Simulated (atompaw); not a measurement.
Run report: Sb, pseudopotential generation

- system: antimony (Sb, Z = 51), core [Kr] 4d10, reference valence 5s2 5p3, valence charge 5.
- method: PAW (atompaw) potential, PBE, scalar-relativistic, made with atompaw 4.2.0.5

**The input**
```
Sb 51
GGA-PBE scalarrelativistic loggrid 1500 logderivrange -3 5 201
5 5 4 0 0 0
5 1 3
0 0 0
c
c
c
c
v
c
c
c
v
c
c
2
2.25 2.15 1.65 2.10
y
2.6
n
y
5
n
y
0.35
n
custom rrkj gramschmidtortho gaussian
3 0 troulliermartins
2.25
2.25
2.25
2.15
2.25
```

The lines that ask for output files, and the closing END, are left off the end of the input.

Run as:
```bash
atompaw < Sb.input > Sb.log
```

**Output**
```
 Completed calculations for Sb (AE)

 Exchange-correlation type: GGA, Perdew-Burke-Ernzerhof

 Radial integration grid is logarithmic
 r0 =   1.7079462E-04 h =   8.7105254E-03   n =      1500 rmax =   8.0000000E+01

 Scalar relativistic calculation

 AEatom converged in  32 iterations
   nz     =  51.00
   delta  =       5.685002944568E-17

 All Electron Orbital energies:
  n  l      occupancy      energy
  1  0      2.0000000E+00 -2.2274354E+03
  2  0      2.0000000E+00 -3.3894963E+02
  3  0      2.0000000E+00 -6.6452300E+01
  4  0      2.0000000E+00 -1.0939119E+01
  5  0      2.0000000E+00 -9.4305315E-01
  2  1      6.0000000E+00 -3.0428394E+02
  3  1      6.0000000E+00 -5.5153219E+01
  4  1      6.0000000E+00 -7.4812156E+00
  5  1      3.0000000E+00 -3.5485471E-01
  3  2      1.0000000E+01 -3.7915629E+01
  4  2      1.0000000E+01 -2.4627677E+00

 Total energy
   Total                    :   -12962.90175608615209

 ---
 Completed calculations for Sb (SC)

 Exchange-correlation type: GGA, Perdew-Burke-Ernzerhof

 Radial integration grid is logarithmic
 r0 =   1.7079462E-04 h =   8.7105254E-03   n =      1500 rmax =   8.0000000E+01

 Scalar relativistic calculation

 SCatom converged in   3 iterations
   nz     =  51.00
   delta  =       4.024367325088E-17

 Valence Electron Orbital energies:
  n  l      occupancy      energy
   5  0      2.0000000E+00 -9.4305315E-01
   5  1      3.0000000E+00 -3.5485471E-01

 Total energy
   Total                    :   -12962.90175608804202
   Valence                  :     -347.35369683632268

 PAW parameters:
       lmax =            2
         rc =    2.2690213437480566
        irc =         1091
   rc_shape =    2.1534719959318154
    rc_vloc =    1.6582154166962007
    rc_core =    2.1162781937085207
   Vloc: Norm-conserving Troullier-Martins with l= 3;e=   0.0000E+00
   Projector type: RRKJ pseudization + Gram-Schmidt ortho.
   Gaussian compensation charge shape with gausstol =   1.0000E-04

 Number of basis functions     5
 No.   n  nodes  l      Energy         Cp coeff         Occ
  1    5    4    0   -0.9430532E+00  0.1000000E+01  0.2000000E+01
  2  999    5    0    0.2600000E+01  0.2786214E-01  0.0000000E+00
  3    5    3    1   -0.3548547E+00  0.1000000E+01  0.3000000E+01
  4  999    4    1    0.5000000E+01  0.1158934E+00  0.0000000E+00
  5  999    2    2    0.3500000E+00  0.1000000E+01  0.0000000E+00

 Eigenvalues of overlap operator (in the basis of projectors):
    1       -1.25689379E-01
    2        8.97417921E-02
    3        1.91782780E-01
    4        6.93587006E+00
    5        2.00879943E+01

The overlap operator has at least one negative eigenvalue!
It might be not positive definite...
Program is stopping.
This probably means that your projectors are too similar
or that your PAW basis is incomplete.
Advice: try to change your input parameters (f.i. : reference energies).
```

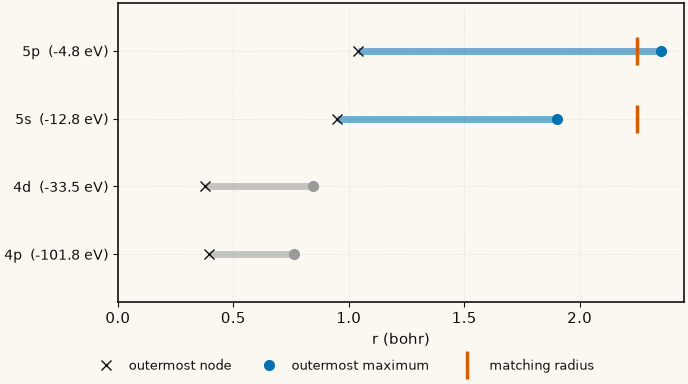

*Outer shells of the all-electron reference atom: each bar runs from the outermost node (or the nucleus) to the outermost maximum of u(r); the tick is the radius chosen for the pseudo-wave. Shells without a tick have no pseudo-wave of their own. Levels, nodes and maxima are from ld1.x, scalar-relativistic.*

- Radii against the shells: 5s: 2.25 bohr, outside the maximum; 5p: 2.25 bohr, between node and maximum.

**What the run reported**

```tsv
quantity	value
outcome	ended with an error
hardware	1 CPU thread, shared host
wall time	3.5 s
```

**Diagnosis**

The generator stopped with the message “atompaw: The overlap operator has at least one negative eigenvalue!”. In words: the overlap operator built from these waves and projectors is not positive definite.
